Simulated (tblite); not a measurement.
Geometry relaxation of C₅H₇ClN₂Si

System: C₅H₇ClN₂Si.
Method: GFN2-xTB geometry optimisation, gas phase (tblite 0.8.0).

It belongs to a series of runs on one base structure; here: ring CH replaced by N.

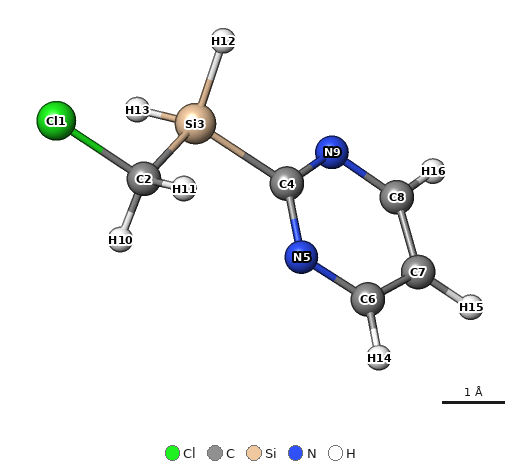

The structure as given in the input (ball-and-stick view, seen at a tilt; atoms are numbered from 1 in the order of the input).

Results in brief:

```json
{"quantity": "outcome", "value": "converged"}
{"quantity": "total energy", "value": "−717.4949 eV"}
{"quantity": "hardware", "value": "1 CPU thread, shared host"}
{"quantity": "peak memory", "value": "0.18 GiB"}
```

Input file:
```
{"job": {"kind": "relax", "xc": "GFN2-xTB", "basis": "xTB"}, "charge": 0, "multiplicity": 1}
Cl     4.380600    -0.463700     0.289600
C      2.634400    -0.802400     0.051700
Si     1.663800     0.734600     0.307700
C     -0.155200     0.391100     0.058100
N     -0.509600    -0.885600    -0.229000
C     -1.831400    -1.112100    -0.405600
C     -2.787300    -0.133700    -0.284000
C     -2.318100     1.124000     0.034500
N     -1.015900     1.404800     0.209800
H      2.359600    -1.584700     0.784800
H      2.515200    -1.215500    -0.948100
H      2.103700     1.781000    -0.660900
H      1.893400     1.285000     1.684500
H     -2.089900    -2.136500    -0.648900
H     -3.842700    -0.335400    -0.416600
H     -3.008100     1.958200     0.161000
```

The first line tells a small driver script what to run in tblite; the rest is the geometry in Å.

Launch command:
```bash
OMP_NUM_THREADS=1 python <driver script> task.json out
```

The program's output:
```
step      E/eV     max force
  0    -717.32813    2.281
  1    -717.46695    0.697
  2    -717.48132    0.255
  3    -717.48611    0.158
  4    -717.48957    0.113
  5    -717.49139    0.115
  6    -717.49272    0.090
  7    -717.49315    0.051
  8    -717.49348    0.047
  9    -717.49383    0.053
 10    -717.49418    0.063
 11    -717.49443    0.044
 12    -717.49457    0.026
 13    -717.49465    0.025
 14    -717.49473    0.024
 15    -717.49480    0.023
 16    -717.49484    0.018
 17    -717.49487    0.016
 18    -717.49488    0.010
 19    -717.49490    0.009
```

Trajectory as extended XYZ (Å, eV, eV/Å), 14 of the 20 frames kept, from step=0 to step=19:
```
16
Properties=species:S:1:pos:R:3:forces:R:3 step=0 energy=-717.32813
Cl    4.3806   -0.4637    0.2896   -0.2110  -0.0760  -0.0580
C     2.6344   -0.8024    0.0517    0.6250  -1.5740   0.2090
Si    1.6638    0.7346    0.3077    0.0070   2.2230   0.5120
C    -0.1552    0.3911    0.0581   -1.1690  -0.7920  -0.0970
N    -0.5096   -0.8856   -0.2290   -1.2450   1.1040  -0.0100
C    -1.8314   -1.1121   -0.4056    1.6400  -0.4830   0.0860
C    -2.7873   -0.1337   -0.2840   -0.2440   0.1050   0.0150
C    -2.3181    1.1240    0.0345    0.7570   0.8450   0.2700
N    -1.0159    1.4048    0.2098   -0.6600  -0.9070  -0.3350
H     2.3596   -1.5847    0.7848    0.2290   0.2650  -0.4030
H     2.5152   -1.2155   -0.9481    0.1150  -0.0770   0.0400
H     2.1037    1.7810   -0.6609   -0.1510  -0.3120   0.2260
H     1.8934    1.2850    1.6845   -0.1220  -0.2650  -0.4700
H    -2.0899   -2.1365   -0.6489    0.0370   0.0010   0.0170
H    -3.8427   -0.3354   -0.4166    0.1660   0.0220  -0.0060
H    -3.0081    1.9582    0.1610    0.2270  -0.0790   0.0050
16
Properties=species:S:1:pos:R:3:forces:R:3 step=1 energy=-717.46695
Cl    4.3776   -0.4648    0.2887   -0.0730  -0.1020  -0.0350
C     2.6433   -0.8249    0.0547    0.0800  -0.0200   0.0510
Si    1.6638    0.7664    0.3150   -0.0680   0.6400   0.1540
C    -0.1719    0.3798    0.0568   -0.1500   0.0830   0.1230
N    -0.5274   -0.8698   -0.2291    0.1650   0.0740  -0.0470
C    -1.8080   -1.1190   -0.4044   -0.6760   0.1710  -0.0120
C    -2.7908   -0.1322   -0.2837    0.6540  -0.0010   0.0830
C    -2.3073    1.1360    0.0384   -0.4530  -0.2540  -0.0910
N    -1.0253    1.3918    0.2050    0.1220  -0.1270  -0.0650
H     2.3629   -1.5809    0.7790    0.1020  -0.1920  -0.0040
H     2.5168   -1.2166   -0.9475    0.1020  -0.1580  -0.0670
H     2.1015    1.7765   -0.6577   -0.0560  -0.0620   0.0230
H     1.8917    1.2812    1.6777   -0.0710  -0.0990  -0.1440
H    -2.0894   -2.1365   -0.6487    0.1340  -0.0650   0.0100
H    -3.8404   -0.3351   -0.4167    0.0430  -0.0040  -0.0170
H    -3.0048    1.9570    0.1611    0.1460   0.1180   0.0380
16
Properties=species:S:1:pos:R:3:forces:R:3 step=3 energy=-717.48611
Cl    4.3756   -0.4681    0.2876   -0.0050  -0.0790  -0.0210
C     2.6448   -0.8253    0.0560   -0.1160   0.1070   0.0110
Si    1.6615    0.7844    0.3191   -0.0520   0.0390  -0.0140
C    -0.1750    0.3805    0.0602   -0.0380  -0.0150   0.0470
N    -0.5283   -0.8683   -0.2313   -0.0250   0.0100  -0.0330
C    -1.8166   -1.1178   -0.4046    0.0610  -0.0420  -0.0070
C    -2.7823   -0.1323   -0.2821   -0.1060  -0.0160   0.0130
C    -2.3138    1.1332    0.0373   -0.0370   0.0260  -0.0050
N    -1.0279    1.3890    0.2028   -0.0610   0.0260  -0.0060
H     2.3664   -1.5868    0.7786    0.0900  -0.1090  -0.0310
H     2.5203   -1.2214   -0.9488    0.0840  -0.0800   0.0340
H     2.1000    1.7754   -0.6577   -0.0110   0.0700  -0.0800
H     1.8895    1.2786    1.6745   -0.0350   0.0050   0.0690
H    -2.0855   -2.1381   -0.6483    0.0730  -0.0480   0.0030
H    -3.8356   -0.3346   -0.4168    0.1090   0.0040  -0.0010
H    -3.0005    1.9607    0.1622    0.0680   0.1010   0.0210
16
Properties=species:S:1:pos:R:3:forces:R:3 step=4 energy=-717.48957
Cl    4.3750   -0.4713    0.2867   -0.0050  -0.0560  -0.0150
C     2.6420   -0.8221    0.0566   -0.0930  -0.0140   0.0120
Si    1.6594    0.7904    0.3199   -0.0420  -0.0600  -0.0440
C    -0.1764    0.3804    0.0626   -0.0680   0.0140   0.0070
N    -0.5295   -0.8680   -0.2329    0.0200   0.0280   0.0020
C    -1.8171   -1.1188   -0.4048    0.0480   0.0010  -0.0050
C    -2.7835   -0.1328   -0.2814    0.0480  -0.0130   0.0220
C    -2.3163    1.1332    0.0368    0.0000   0.0280  -0.0030
N    -1.0309    1.3892    0.2020    0.0020  -0.0030   0.0170
H     2.3698   -1.5917    0.7777    0.0750  -0.0130  -0.0710
H     2.5236   -1.2250   -0.9483    0.0570  -0.0250   0.0730
H     2.0992    1.7771   -0.6600   -0.0130   0.0790  -0.0800
H     1.8879    1.2780    1.6755   -0.0300   0.0270   0.0970
H    -2.0824   -2.1399   -0.6482    0.0530  -0.0450  -0.0030
H    -3.8309   -0.3344   -0.4168   -0.0790  -0.0350  -0.0180
H    -2.9974    1.9646    0.1632    0.0280   0.0870   0.0100
16
Properties=species:S:1:pos:R:3:forces:R:3 step=6 energy=-717.49272
Cl    4.3736   -0.4772    0.2851   -0.0150  -0.0190  -0.0040
C     2.6360   -0.8202    0.0576    0.0340  -0.0560   0.0030
Si    1.6553    0.7944    0.3189    0.0140  -0.0290  -0.0120
C    -0.1800    0.3814    0.0651   -0.0060   0.0240  -0.0250
N    -0.5293   -0.8667   -0.2344    0.0310   0.0220   0.0220
C    -1.8158   -1.1201   -0.4055    0.0170   0.0250   0.0040
C    -2.7829   -0.1337   -0.2796    0.0170  -0.0060   0.0010
C    -2.3189    1.1346    0.0364    0.0040   0.0120   0.0060
N    -1.0340    1.3899    0.2024    0.0260   0.0090   0.0340
H     2.3765   -1.5973    0.7737    0.0070   0.0080  -0.0180
H     2.5294   -1.2298   -0.9446   -0.0020   0.0030   0.0150
H     2.0974    1.7822   -0.6658   -0.0390   0.0190  -0.0140
H     1.8845    1.2785    1.6805   -0.0390   0.0080   0.0120
H    -2.0764   -2.1434   -0.6481    0.0320  -0.0080  -0.0040
H    -3.8301   -0.3360   -0.4177   -0.0800  -0.0390  -0.0100
H    -2.9930    1.9725    0.1644   -0.0010   0.0260  -0.0110
16
Properties=species:S:1:pos:R:3:forces:R:3 step=7 energy=-717.49315
Cl    4.3731   -0.4785    0.2848   -0.0030  -0.0120  -0.0010
C     2.6357   -0.8209    0.0578    0.0430  -0.0280   0.0000
Si    1.6549    0.7941    0.3184    0.0270  -0.0060   0.0010
C    -0.1805    0.3820    0.0650    0.0200   0.0210  -0.0160
N    -0.5286   -0.8662   -0.2342    0.0190   0.0220   0.0150
C    -1.8151   -1.1199   -0.4055    0.0020   0.0070   0.0040
C    -2.7829   -0.1340   -0.2793   -0.0180   0.0060  -0.0040
C    -2.3191    1.1352    0.0365   -0.0040   0.0010   0.0070
N    -1.0340    1.3903    0.2032    0.0080   0.0100   0.0250
H     2.3777   -1.5980    0.7728   -0.0080  -0.0120   0.0080
H     2.5302   -1.2305   -0.9437   -0.0110  -0.0030  -0.0110
H     2.0964    1.7834   -0.6670   -0.0440   0.0010   0.0030
H     1.8833    1.2788    1.6816   -0.0400  -0.0010  -0.0140
H    -2.0749   -2.1441   -0.6481    0.0330   0.0120   0.0010
H    -3.8315   -0.3370   -0.4180   -0.0250  -0.0270  -0.0030
H    -2.9923    1.9742    0.1644    0.0010   0.0090  -0.0130
16
Properties=species:S:1:pos:R:3:forces:R:3 step=9 energy=-717.49383
Cl    4.3728   -0.4809    0.2843    0.0340  -0.0060   0.0040
C     2.6374   -0.8231    0.0580    0.0040   0.0100  -0.0050
Si    1.6562    0.7932    0.3178    0.0200   0.0050   0.0060
C    -0.1798    0.3843    0.0642    0.0260   0.0130   0.0140
N    -0.5272   -0.8643   -0.2333   -0.0180   0.0140  -0.0100
C    -1.8138   -1.1189   -0.4051   -0.0040   0.0100   0.0110
C    -2.7839   -0.1341   -0.2793   -0.0210   0.0110  -0.0060
C    -2.3195    1.1359    0.0371   -0.0020  -0.0140   0.0070
N    -1.0340    1.3914    0.2055   -0.0280   0.0020  -0.0040
H     2.3787   -1.5999    0.7721   -0.0140  -0.0250   0.0230
H     2.5307   -1.2316   -0.9433   -0.0120  -0.0110  -0.0270
H     2.0922    1.7851   -0.6684   -0.0350  -0.0120   0.0130
H     1.8790    1.2791    1.6821   -0.0310  -0.0070  -0.0270
H    -2.0707   -2.1442   -0.6481    0.0260   0.0260   0.0060
H    -3.8342   -0.3399   -0.4185    0.0530  -0.0030   0.0060
H    -2.9914    1.9769    0.1635    0.0030  -0.0130  -0.0100
16
Properties=species:S:1:pos:R:3:forces:R:3 step=10 energy=-717.49418
Cl    4.3734   -0.4825    0.2841    0.0430  -0.0060   0.0040
C     2.6386   -0.8245    0.0580   -0.0200   0.0120  -0.0060
Si    1.6575    0.7927    0.3175    0.0030  -0.0050   0.0000
C    -0.1790    0.3860    0.0640    0.0060   0.0080   0.0260
N    -0.5266   -0.8625   -0.2329   -0.0210   0.0090  -0.0190
C    -1.8133   -1.1179   -0.4045   -0.0010   0.0150   0.0110
C    -2.7847   -0.1339   -0.2794   -0.0020   0.0010  -0.0020
C    -2.3199    1.1360    0.0376   -0.0020  -0.0060   0.0050
N    -1.0345    1.3919    0.2069   -0.0230  -0.0010  -0.0140
H     2.3790   -1.6015    0.7723   -0.0100  -0.0130   0.0140
H     2.5306   -1.2326   -0.9437   -0.0080  -0.0080  -0.0170
H     2.0887    1.7858   -0.6689   -0.0230  -0.0090   0.0090
H     1.8756    1.2791    1.6818   -0.0210  -0.0040  -0.0170
H    -2.0675   -2.1436   -0.6480    0.0160   0.0240   0.0070
H    -3.8348   -0.3418   -0.4187    0.0620   0.0060   0.0060
H    -2.9907    1.9783    0.1627    0.0000  -0.0210  -0.0070
16
Properties=species:S:1:pos:R:3:forces:R:3 step=12 energy=-717.49457
Cl    4.3759   -0.4849    0.2840    0.0130  -0.0130  -0.0010
C     2.6392   -0.8260    0.0578   -0.0110  -0.0020  -0.0030
Si    1.6587    0.7920    0.3172   -0.0210  -0.0140  -0.0050
C    -0.1783    0.3881    0.0649   -0.0190   0.0000   0.0170
N    -0.5264   -0.8598   -0.2333    0.0090   0.0030  -0.0090
C    -1.8126   -1.1161   -0.4036    0.0110   0.0040  -0.0020
C    -2.7850   -0.1336   -0.2795    0.0240  -0.0030   0.0090
C    -2.3206    1.1358    0.0383    0.0030   0.0100  -0.0040
N    -1.0356    1.3927    0.2079    0.0060   0.0080  -0.0060
H     2.3790   -1.6037    0.7726   -0.0010   0.0110  -0.0080
H     2.5303   -1.2340   -0.9447   -0.0010   0.0000   0.0060
H     2.0836    1.7863   -0.6693   -0.0070  -0.0010  -0.0020
H     1.8707    1.2791    1.6808   -0.0060   0.0020   0.0040
H    -2.0631   -2.1420   -0.6474   -0.0030   0.0060   0.0040
H    -3.8333   -0.3438   -0.4188    0.0180   0.0070   0.0010
H    -2.9901    1.9789    0.1615   -0.0150  -0.0150  -0.0020
16
Properties=species:S:1:pos:R:3:forces:R:3 step=13 energy=-717.49465
Cl    4.3769   -0.4857    0.2840   -0.0050  -0.0160  -0.0030
C     2.6390   -0.8262    0.0576    0.0040  -0.0030  -0.0010
Si    1.6585    0.7916    0.3170   -0.0180  -0.0080  -0.0020
C    -0.1786    0.3885    0.0656   -0.0130  -0.0030   0.0060
N    -0.5263   -0.8593   -0.2336    0.0180   0.0020  -0.0010
C    -1.8123   -1.1157   -0.4034    0.0140  -0.0040  -0.0060
C    -2.7845   -0.1335   -0.2793    0.0220   0.0030   0.0110
C    -2.3206    1.1359    0.0384    0.0050   0.0070  -0.0060
N    -1.0359    1.3930    0.2079    0.0090   0.0130   0.0020
H     2.3789   -1.6039    0.7726    0.0000   0.0120  -0.0090
H     2.5302   -1.2343   -0.9448    0.0000   0.0010   0.0070
H     2.0824    1.7863   -0.6693   -0.0050  -0.0010  -0.0030
H     1.8696    1.2791    1.6806   -0.0040   0.0020   0.0050
H    -2.0623   -2.1414   -0.6472   -0.0070  -0.0020   0.0010
H    -3.8322   -0.3440   -0.4187    0.0010   0.0040   0.0000
H    -2.9904    1.9785    0.1612   -0.0200  -0.0070  -0.0010
16
Properties=species:S:1:pos:R:3:forces:R:3 step=15 energy=-717.49480
Cl    4.3779   -0.4879    0.2838   -0.0180  -0.0140  -0.0050
C     2.6390   -0.8265    0.0574    0.0120   0.0040   0.0000
Si    1.6573    0.7906    0.3168    0.0050   0.0100   0.0060
C    -0.1794    0.3891    0.0669    0.0090   0.0040  -0.0090
N    -0.5251   -0.8584   -0.2342    0.0110  -0.0020   0.0090
C    -1.8109   -1.1153   -0.4035    0.0080  -0.0070  -0.0060
C    -2.7829   -0.1334   -0.2784    0.0040   0.0010   0.0020
C    -2.3204    1.1366    0.0381    0.0030   0.0040  -0.0030
N    -1.0359    1.3943    0.2080    0.0040   0.0080   0.0090
H     2.3787   -1.6037    0.7723   -0.0020   0.0040  -0.0010
H     2.5300   -1.2347   -0.9448    0.0000   0.0000   0.0010
H     2.0802    1.7862   -0.6695   -0.0050  -0.0040   0.0000
H     1.8676    1.2791    1.6805   -0.0020   0.0000   0.0010
H    -2.0615   -2.1408   -0.6469   -0.0060  -0.0110  -0.0040
H    -3.8304   -0.3440   -0.4186   -0.0050   0.0010   0.0030
H    -2.9919    1.9776    0.1607   -0.0170   0.0020  -0.0020
16
Properties=species:S:1:pos:R:3:forces:R:3 step=16 energy=-717.49484
Cl    4.3779   -0.4890    0.2835   -0.0100  -0.0110  -0.0040
C     2.6393   -0.8265    0.0573    0.0020   0.0060   0.0000
Si    1.6570    0.7904    0.3169    0.0120   0.0120   0.0070
C    -0.1795    0.3895    0.0672    0.0120   0.0080  -0.0090
N    -0.5244   -0.8581   -0.2342    0.0020  -0.0020   0.0080
C    -1.8101   -1.1153   -0.4037    0.0020  -0.0040  -0.0020
C    -2.7821   -0.1333   -0.2781   -0.0020  -0.0030  -0.0040
C    -2.3202    1.1370    0.0380    0.0000   0.0030   0.0010
N    -1.0358    1.3950    0.2083    0.0000   0.0000   0.0060
H     2.3785   -1.6036    0.7721   -0.0040   0.0010   0.0020
H     2.5299   -1.2349   -0.9447    0.0000   0.0000  -0.0020
H     2.0792    1.7861   -0.6696   -0.0030  -0.0040  -0.0010
H     1.8668    1.2792    1.6805    0.0000   0.0000   0.0010
H    -2.0613   -2.1408   -0.6469   -0.0030  -0.0080  -0.0040
H    -3.8298   -0.3440   -0.4184    0.0020   0.0020   0.0040
H    -2.9929    1.9773    0.1604   -0.0090   0.0000  -0.0030
16
Properties=species:S:1:pos:R:3:forces:R:3 step=18 energy=-717.49488
Cl    4.3776   -0.4906    0.2832    0.0050  -0.0060  -0.0020
C     2.6395   -0.8264    0.0572   -0.0100   0.0010  -0.0010
Si    1.6573    0.7907    0.3172    0.0070   0.0050   0.0030
C    -0.1791    0.3902    0.0671    0.0030   0.0020  -0.0020
N    -0.5237   -0.8578   -0.2338   -0.0030   0.0020   0.0010
C    -1.8094   -1.1154   -0.4038   -0.0010   0.0000   0.0030
C    -2.7815   -0.1334   -0.2780   -0.0010  -0.0010  -0.0060
C    -2.3201    1.1374    0.0379   -0.0010  -0.0040   0.0030
N    -1.0357    1.3956    0.2088   -0.0020  -0.0030  -0.0020
H     2.3782   -1.6034    0.7720   -0.0050   0.0010   0.0020
H     2.5298   -1.2350   -0.9447   -0.0030   0.0020  -0.0020
H     2.0781    1.7859   -0.6698    0.0010   0.0020  -0.0040
H     1.8660    1.2792    1.6807    0.0030   0.0020   0.0070
H    -2.0611   -2.1411   -0.6470    0.0030   0.0010  -0.0020
H    -3.8293   -0.3440   -0.4181    0.0040   0.0010   0.0030
H    -2.9941    1.9771    0.1600    0.0010  -0.0040  -0.0020
16
Properties=species:S:1:pos:R:3:forces:R:3 step=19 energy=-717.49490
Cl    4.3775   -0.4913    0.2830    0.0060  -0.0050  -0.0010
C     2.6393   -0.8263    0.0571   -0.0090  -0.0020   0.0000
Si    1.6577    0.7910    0.3174    0.0000   0.0010   0.0000
C    -0.1789    0.3904    0.0670   -0.0020  -0.0010   0.0020
N    -0.5236   -0.8577   -0.2337   -0.0010   0.0020  -0.0010
C    -1.8092   -1.1155   -0.4038    0.0000   0.0010   0.0030
C    -2.7813   -0.1334   -0.2781    0.0010  -0.0010  -0.0040
C    -2.3201    1.1374    0.0380    0.0000  -0.0050   0.0020
N    -1.0357    1.3956    0.2089   -0.0010  -0.0020  -0.0040
H     2.3780   -1.6033    0.7720   -0.0060   0.0020   0.0010
H     2.5297   -1.2350   -0.9448   -0.0040   0.0030  -0.0010
H     2.0779    1.7859   -0.6700    0.0030   0.0040  -0.0050
H     1.8658    1.2793    1.6809    0.0040   0.0030   0.0080
H    -2.0610   -2.1412   -0.6472    0.0050   0.0040   0.0000
H    -3.8291   -0.3440   -0.4179    0.0010  -0.0010   0.0010
H    -2.9945    1.9769    0.1598    0.0040  -0.0050  -0.0010
```

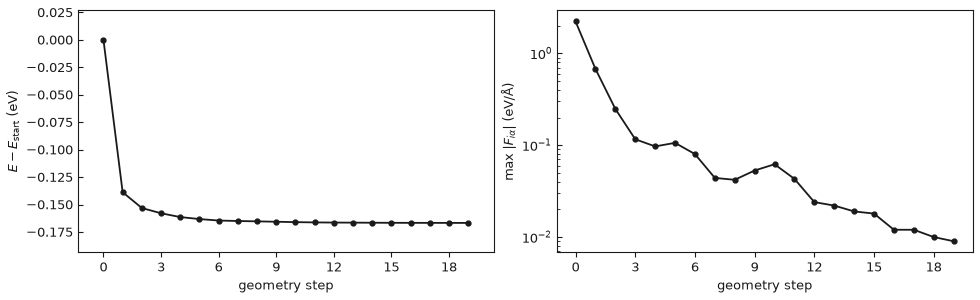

Progress of the relaxation, step by step (steps are counted from 0).

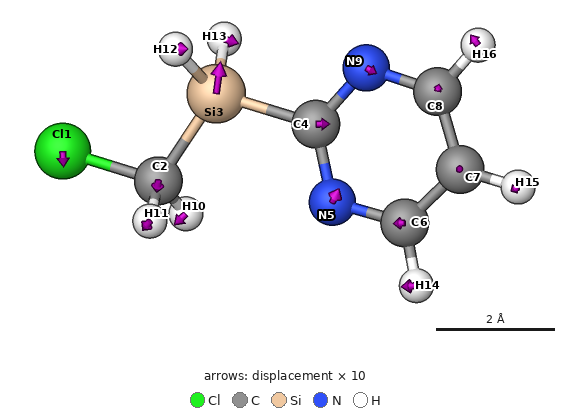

The starting structure with the displacements as pink arrows, magnified 10 times (ball-and-stick view, seen at a tilt). The two geometries are laid on each other by the best rigid fit. The largest move after the best rigid fit is that of Si3, 0.058 Å. Largest moves by element: Si 0.058 Å, N 0.032 Å, H 0.029 Å, Cl 0.029 Å, C 0.025 Å. Among the contacts that change: C2–Si3 1.836 → 1.910 Å, Si3–H13 1.500 → 1.463 Å, N5–C6 1.353 → 1.322 Å, Si3–H12 1.492 → 1.463 Å. Among the angles that change: H12–Si3–H13 107.1° → 111.2°, C2–Si3–C4 110.0° → 107.5°. The energy falls by 0.167 eV in 19 geometry steps. The largest force component goes from 2.2 to 0.009 eV/Å. (Atoms are counted from 1 in the order of the input.)

The GFN2-xTB geometry optimisation behind this (16 atoms in its input) took 0.27 s of wall time on one thread of Arm Neoverse N1. The machine was shared with other jobs, which can slow a run.
